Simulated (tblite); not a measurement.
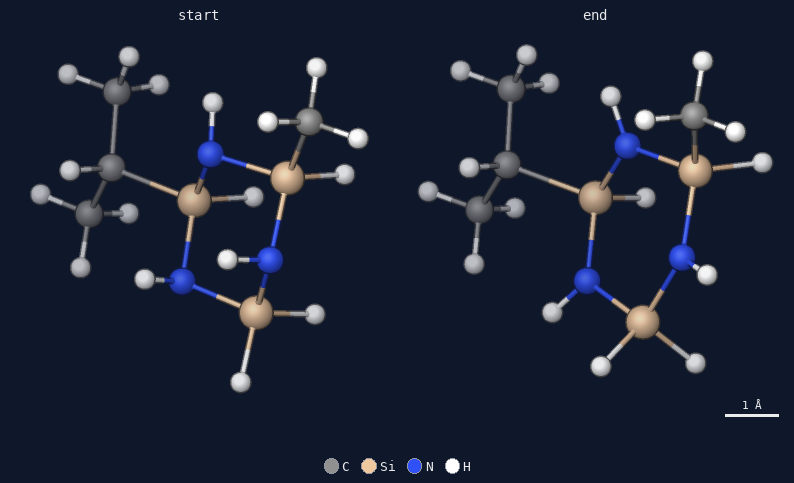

The structure of C$_{4}$H$_{17}$N$_{3}$Si$_{3}$ before (left) and after (right) a relaxation, at one scale.

Style: ball-and-stick. Shown from a free direction.

Theory: GFN2-xTB geometry optimisation, gas phase in tblite. 

Q: Summarise the run.

A: The energy falls by 29.3 kcal/mol in 91 geometry steps. An H atom moves most after the best rigid fit: 1.61 Å. By element the largest moves are H 1.61 Å, N 0.56 Å, Si 0.35 Å, C 0.28 Å. Some distances before and after: Si–Si 2.763 → 3.115 Å, Si–Si 2.767 → 3.090 Å, C–Si 1.843 → 1.894 Å, N–Si 1.679 → 1.725 Å. Among the angles between lasting bonds that change: Si–N–Si 110.5° → 128.8°, Si–N–Si 111.0° → 127.1°, Si–N–Si 110.7° → 123.2°.

The GFN2-xTB geometry optimisation behind this (27 atoms in its input) took 5.6 s of wall time on one thread of Intel Xeon at 2.5 GHz, with a peak memory of 0.18 GiB. The host was shared, so the time is rough.
